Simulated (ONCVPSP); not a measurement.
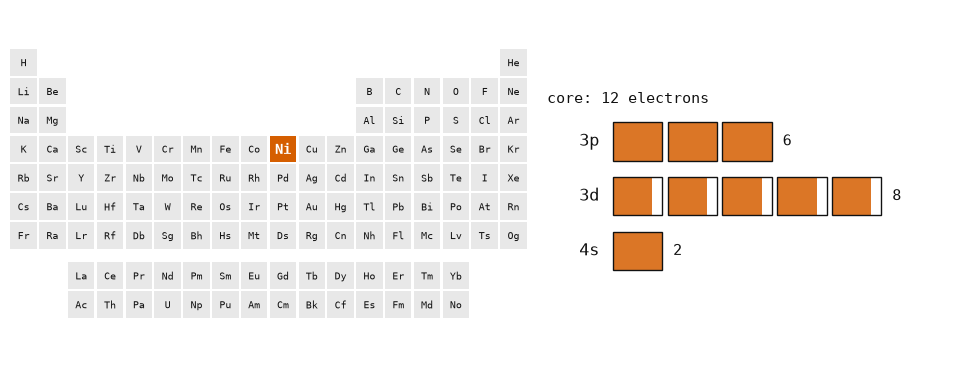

*Left, the place of nickel in the periodic table; right, the valence shells of the reference configuration: a box for each of the 2l + 1 orbitals, shaded by the share of the shell that is filled, with the electron count at the right.*

## Pseudopotential generation for Ni (part 1 of 2)

- system: nickel (Ni, Z = 28), core [Ne] 3s2, reference valence 3p6 3d8 4s2, valence charge 16.
- method: ONCV potential, PBE, fully relativistic, made with ONCVPSP 4.0.1

**Input**
```
# ATOM AND REFERENCE CONFIGURATION
# atsym  z   nc   nv     iexc    psfile
  Ni 28.00    4    3        4      upf
#
#   n    l    f
    1    0    2.00
    2    0    2.00
    2    1    6.00
    3    0    2.00
    3    1    6.00
    3    2    8.00
    4    0    2.00
#
# PSEUDOPOTENTIAL AND OPTIMIZATION
# lmax
    2
#
#   l,   rc,      ep,       ncon, nbas, qcut
    0    1.90    0.00    4    8    3.00
    1    1.15    0.00    4    8   11.60
    2    1.20    0.00    4    9   12.80
#
# LOCAL POTENTIAL
# lloc, lpopt,  rc(5),   dvloc0
    4    5    0.80    0.00
#
# VANDERBILT-KLEINMAN-BYLANDER PROJECTORs
# l, nproj, debl
    0    3    3.80
    1    2    1.90
    2    3    3.30
#
# MODEL CORE CHARGE
# icmod, fcfact, rcfact
    3    5.00    1.50
#
# LOG DERIVATIVE ANALYSIS
# epsh1, epsh2, depsh
   -4.00    5.00    0.02
#
# OUTPUT GRID
# rlmax, drl
    6.00    0.01
#
# TEST CONFIGURATIONS
# ncnf
    4
# nvcnf
#   n    l    f
    3
    3    1    6.00
    3    2    8.00
    4    0    1.00
#
    3
    3    1    6.00
    3    2    8.00
    4    0    0.00
#
    3
    3    1    6.00
    3    2    7.00
    4    0    0.00
#
    3
    3    1    6.00
    3    2    9.00
    4    0    0.00
#
```

Hardware: 1 CPU thread, shared host.

Run as:
```bash
oncvpspr.x < Ni.dat > Ni.out
```

**Output (extracts)**
```
ONCVPSP  (Optimized Norm-Conservinng Vanderbilt PSeudopotential)
relativistic version 4.0.1

#   n    l    f        energy (Ha)
    1    0    2.00    -3.0171982D+02
    2    0    2.00    -3.6069887D+01
    2    1    6.00    -3.0818789D+01    -3.1461277D+01
    3    0    2.00    -4.0802921D+00
    3    1    6.00    -2.5961440D+00    -2.6772923D+00
    3    2    8.00    -3.2260604D-01    -3.3139842D-01
    4    0    2.00    -2.0735990D-01

Reference configufation results
  iterations    31
  all-electron total energy (Ha)   -1.52057896D+03

Begin loop to  construct optimized pseudo wave functions
and semi-local pseudopoentials for all angular momenta

   Wellstate for l =  0  n =  6 kap= -1
     eigenvalue =   3.5926
     asymptotic potential =   4.0926
     half-point radius =  3.1947

   Wellstate for l =  0  n =  7 kap= -1
     eigenvalue =   7.3926
     asymptotic potential =   7.8926
     half-point radius =  3.0104

Calculating optimized projector #   1

 for l=   0

    Fraction of norm inside rc  0.207853
    Optimizing pswf for qcut=   3.00 a_B^-1,  ecut=   4.49 Ha
    Residual kinetic energy error=  2.02D-03 Ha

    Energy error per electron        Cutoff
         Ha          eV             Ha
         0.01000     0.27211        3.06
         0.00100     0.02721        5.61
         0.00010     0.00272       24.22
         0.00001     0.00027       44.58

Calculating optimized projector #   2

 for l=   0

    Fraction of norm inside rc  0.124969
    Optimizing pswf for qcut=   3.00 a_B^-1,  ecut=   4.49 Ha
    Residual kinetic energy error=  2.83D-01 Ha

    Energy error per electron        Cutoff
         Ha          eV             Ha
         0.01000     0.27211       13.38
         0.00100     0.02721       31.80
         0.00010     0.00272       53.42
         0.00001     0.00027       60.32

Calculating optimized projector #   3

 for l=   0

    Fraction of norm inside rc  0.126435
    Optimizing pswf for qcut=   3.00 a_B^-1,  ecut=   4.49 Ha
    Residual kinetic energy error=  7.06D-01 Ha

    Energy error per electron        Cutoff
         Ha          eV             Ha
         0.01000     0.27211       71.25
         0.00100     0.02721       85.99
         0.00010     0.00272      106.17
         0.00001     0.00027      141.69

WARNING wellstate: negative energy specified for n= 4 l=  1
WARNING scattering state with energy  0.25000000
WARNING will be used for the first projector

   Wellstate for l =  1  n =  4 kap= -2
     eigenvalue =   0.2500
     asymptotic potential =   0.7500
     half-point radius =  3.1604

Calculating optimized projector #   1

 for l=   1

    Fraction of norm inside rc  0.878509
    Optimizing pswf for qcut=  11.59 a_B^-1,  ecut=  67.13 Ha
    Residual kinetic energy error=  1.45D-07 Ha

    Energy error per electron        Cutoff
         Ha          eV             Ha
         0.01000     0.27211       33.03
         0.00100     0.02721       42.14
         0.00010     0.00272       50.49
         0.00001     0.00027       57.09

Calculating optimized projector #   2

 for l=   1

    Fraction of norm inside rc  0.045018
    Optimizing pswf for qcut=  11.59 a_B^-1,  ecut=  67.13 Ha
    Residual kinetic energy error=  4.25D-08 Ha

    Energy error per electron        Cutoff
         Ha          eV             Ha
         0.01000     0.27211       24.52
         0.00100     0.02721       34.56
         0.00010     0.00272       43.32
         0.00001     0.00027       50.95

   Wellstate for l =  1  n =  4 kap=  1
     eigenvalue =  -0.7773

Calculating optimized projector #   1

 for l=   1

    Fraction of norm inside rc  0.885390
    Optimizing pswf for qcut=  11.59 a_B^-1,  ecut=  67.13 Ha
    Residual kinetic energy error=  2.33D-07 Ha

    Energy error per electron        Cutoff
         Ha          eV             Ha
         0.01000     0.27211       33.82
         0.00100     0.02721       43.12
         0.00010     0.00272       51.37
         0.00001     0.00027       57.97

Calculating optimized projector #   2

 for l=   1

    Fraction of norm inside rc  0.044764
    Optimizing pswf for qcut=  11.59 a_B^-1,  ecut=  67.13 Ha
    Residual kinetic energy error=  4.30D-08 Ha

    Energy error per electron        Cutoff
         Ha          eV             Ha
         0.01000     0.27211       25.12
         0.00100     0.02721       35.42
         0.00010     0.00272       44.45
         0.00001     0.00027       52.06

   Wellstate for l =  2  n =  5 kap= -3
     eigenvalue =   2.9774
     asymptotic potential =   3.4774
     half-point radius =  2.8468

   Wellstate for l =  2  n =  6 kap= -3
     eigenvalue =   6.2774
     asymptotic potential =   6.7774
     half-point radius =  2.6410

Calculating optimized projector #   1

 for l=   2

    Fraction of norm inside rc  0.720022
    Optimizing pswf for qcut=  12.81 a_B^-1,  ecut=  82.09 Ha
    Residual kinetic energy error=  6.44D-06 Ha

    Energy error per electron        Cutoff
         Ha          eV             Ha
         0.01000     0.27211       56.02
         0.00100     0.02721       65.95
         0.00010     0.00272       73.43
         0.00001     0.00027       81.29

Calculating optimized projector #   2

 for l=   2

    Fraction of norm inside rc  0.077071
    Optimizing pswf for qcut=  12.81 a_B^-1,  ecut=  82.09 Ha
    Residual kinetic energy error=  2.04D-05 Ha

    Energy error per electron        Cutoff
         Ha          eV             Ha
         0.01000     0.27211       55.46
         0.00100     0.02721       67.36
         0.00010     0.00272       76.07
         0.00001     0.00027       99.09

Calculating optimized projector #   3

 for l=   2

    Fraction of norm inside rc  0.088206
    Optimizing pswf for qcut=  12.81 a_B^-1,  ecut=  82.09 Ha
    Residual kinetic energy error=  1.13D-04 Ha

    Energy error per electron        Cutoff
         Ha          eV             Ha
         0.01000     0.27211       61.18
         0.00100     0.02721       73.07
         0.00010     0.00272       82.73
         0.00001     0.00027      137.78

   Wellstate for l =  2  n =  5 kap=  2
     eigenvalue =   2.9686

   Wellstate for l =  2  n =  6 kap=  2
     eigenvalue =   6.2753

Calculating optimized projector #   1

 for l=   2

    Fraction of norm inside rc  0.724464
    Optimizing pswf for qcut=  12.81 a_B^-1,  ecut=  82.09 Ha
    Residual kinetic energy error=  6.51D-06 Ha

    Energy error per electron        Cutoff
         Ha          eV             Ha
         0.01000     0.27211       56.11
         0.00100     0.02721       66.04
         0.00010     0.00272       73.49
         0.00001     0.00027       81.34

Calculating optimized projector #   2

 for l=   2

    Fraction of norm inside rc  0.077202
    Optimizing pswf for qcut=  12.81 a_B^-1,  ecut=  82.09 Ha
    Residual kinetic energy error=  2.08D-05 Ha

    Energy error per electron        Cutoff
         Ha          eV             Ha
         0.01000     0.27211       55.54
         0.00100     0.02721       67.42
         0.00010     0.00272       76.14
         0.00001     0.00027       99.57

Calculating optimized projector #   3

 for l=   2

    Fraction of norm inside rc  0.088604
    Optimizing pswf for qcut=  12.81 a_B^-1,  ecut=  82.09 Ha
    Residual kinetic energy error=  1.15D-04 Ha

    Energy error per electron        Cutoff
         Ha          eV             Ha
         0.01000     0.27211       61.27
         0.00100     0.02721       73.15
         0.00010     0.00272       82.81
         0.00001     0.00027      138.45

Construct Vanderbilt / Kleinmman-Bylander projectors

B matrix Hermiticity error, ll=  0  kap= -1
   1   2   -1.7761D-04
   1   3    2.0576D-04
   2   3    2.5623D-04

  Orthonormal projector coefficients  2.6946E+01  6.9803E+00  9.4486E-01

B matrix Hermiticity error, ll=  1  kap= -2
   1   2    3.3977D-04

  Orthonormal projector coefficients  6.9331E+00  1.0221E+00

B matrix Hermiticity error, ll=  1  kap=  1
   1   2    3.5148D-04

  Orthonormal projector coefficients  6.7295E+00  9.7565E-01

B matrix Hermiticity error, ll=  2  kap= -3
   1   2   -3.5315D-04
   1   3    4.8440D-04
   2   3    1.9054D-04

  Orthonormal projector coefficients -1.2732E+01 -6.3885E+00 -1.7155E+00

B matrix Hermiticity error, ll=  2  kap=  2
   1   2   -3.5551D-04
   1   3    4.8795D-04
   2   3    1.9127D-04

  Orthonormal projector coefficients -1.2731E+01 -6.4090E+00 -1.7210E+00

 Orthonormal scalar projector coefficients, l =  1
  6.8644E+00  1.0071E+00  3.9305E-04  1.5670E-06

 Orthonormal spin-orbit projector coefficients, l =  1
  1.9101E-01 -5.4363E-02  3.0076E-02 -5.4532E-05

 Orthonormal scalar projector coefficients, l =  2
 -1.2732E+01 -6.3968E+00 -1.7177E+00 -8.0692E-06 -4.2097E-07 -1.1770E-08

 Orthonormal spin-orbit projector coefficients, l =  2
 -1.8779E-02  1.8595E-02  8.9232E-03  1.2349E-03 -1.6077E-04 -2.6790E-06

Model core correction analysis
  based on d2Exc/dn_idn_j

d2excae - all-electron derivatives

   -2.924198D-02   -2.180965D-02   -1.750569D-03
   -2.180972D-02   -2.038369D-02   -5.407469D-03
   -1.750431D-03   -5.406622D-03   -2.827444D-02

d2excps - pseudofunction derivatives with no core correction

   -4.459735D-02   -3.484167D-02   -1.835163D-03
   -3.484200D-02   -3.070388D-02   -6.538771D-03
   -1.834829D-03   -6.537279D-03   -3.222935D-02

rms 2nd derivative error    8.820316E-03

rmatch, rhocmatch    0.3894   51.5661

Teter function model core charge with specified parameters

d2excps - pseudofunction derivatives with core correction

   -3.956594D-02   -3.258696D-02   -1.823277D-03
   -3.258716D-02   -2.954032D-02   -6.536542D-03
   -1.822943D-03   -6.535051D-03   -3.222932D-02

rms 2nd derivative error    6.999456E-03

Pseudoatom total energy -125.987970

Diagnostic tests using Vanderbilt-Kleinman-Bylander pseudopotentials
  relativistic with J = L +/- 1/2 projectors

   l  kap   rcore       rmatch      e in        delta e    norm test   slope test

   0  -1   1.9006610   1.9583692  -0.2073599  -0.0000003   1.0000199   1.0000129
   0  -1   1.9006610   1.9583692   3.5926401   0.0000278   1.0003028   1.0003028
   0  -1   1.9006610   1.9583692   7.3926401   0.0001886   1.0003305   1.0003305

   1  -2   1.1568373   1.1919613  -2.5961440  -0.0000028   1.0001791   1.0002047
   1   1   1.1568373   1.1919613  -2.6772923   0.0000094   1.0001895   1.0001935
   1  -2   1.1568373   1.1919613   0.2500000   0.0000506   1.0003841   1.0003841
   1   1   1.1568373   1.1919613   0.2424563   0.0000599   1.0003833   1.0003833

   2  -3   1.2063078   1.2429339  -0.3226060  -0.0000209   1.0001324   1.0001622
   2   2   1.2063078   1.2429339  -0.3313984   0.0000020   1.0001469   1.0001067
   2  -3   1.2063078   1.2429339   2.9773940   0.0000673   1.0003280   1.0003280
   2   2   1.2063078   1.2429339   2.9753021   0.0000787   1.0003257   1.0003257
   2  -3   1.2063078   1.2429339   6.2773940   0.0001779   1.0004313   1.0004313
   2   2   1.2063078   1.2429339   6.2752710   0.0001905   1.0004317   1.0004317

Diagnostic tests using Vanderbilt-Kleinman-Bylander pseudopotentials
  relativistic with scalar and spin-orbit non-local projectors

   l  kap   rcore       rmatch      e in        delta e    norm test   slope test

   0  -1   1.9006610   1.9583692  -0.2073599  -0.0000003   1.0000199   1.0000129
   0  -1   1.9006610   1.9583692   3.5926401   0.0000278   1.0003028   1.0003028
   0  -1   1.9006610   1.9583692   7.3926401   0.0001886   1.0003305   1.0003305

   1  -2   1.1568373   1.1919613  -2.5961440  -0.0000533   1.0001831   1.0001938
   1   1   1.1568373   1.1919613  -2.6772923  -0.0000443   1.0001930   1.0001820
   1  -2   1.1568373   1.1919613   0.2500000   0.0000232   1.0003763   1.0003763
   1   1   1.1568373   1.1919613   0.2424563   0.0000353   1.0003753   1.0003753

   2  -3   1.2063078   1.2429339  -0.3226060  -0.0000199   1.0001325   1.0001635
   2   2   1.2063078   1.2429339  -0.3313984   0.0000028   1.0001469   1.0001078
   2  -3   1.2063078   1.2429339   2.9773940   0.0000674   1.0003280   1.0003280
   2   2   1.2063078   1.2429339   2.9753021   0.0000787   1.0003257   1.0003257
   2  -3   1.2063078   1.2429339   6.2773940   0.0001783   1.0004312   1.0004312
   2   2   1.2063078   1.2429339   6.2752710   0.0001906   1.0004317   1.0004317

Ghost test for J = L + 1/2

 Testing for bound ghosts
   n   l    E NL Schr. Eq   E Basis Diag.   E Cutoff

   1   0       -0.207360       -0.191779     95.86

   2   1       -2.596147       -2.596087    226.84

   3   2       -0.322627       -0.315810    380.87

 Testing for highly-localized positive-energy ghosts
       l    <radius>/rc     E Basis Diag.   E Cutoff

       0        0.240986        2.191142     95.86  WARNING - GHOST(+)

Ghost test for J = L - 1/2

 Testing for bound ghosts
   n   l    E NL Schr. Eq   E Basis Diag.   E Cutoff
```

(Continued in part 2.) Outcome of the run: generated, with a spurious state above the valence levels.

Run time: the ONCVPSP run behind this took 9.7 s (wall time) on one thread (processor not recorded).
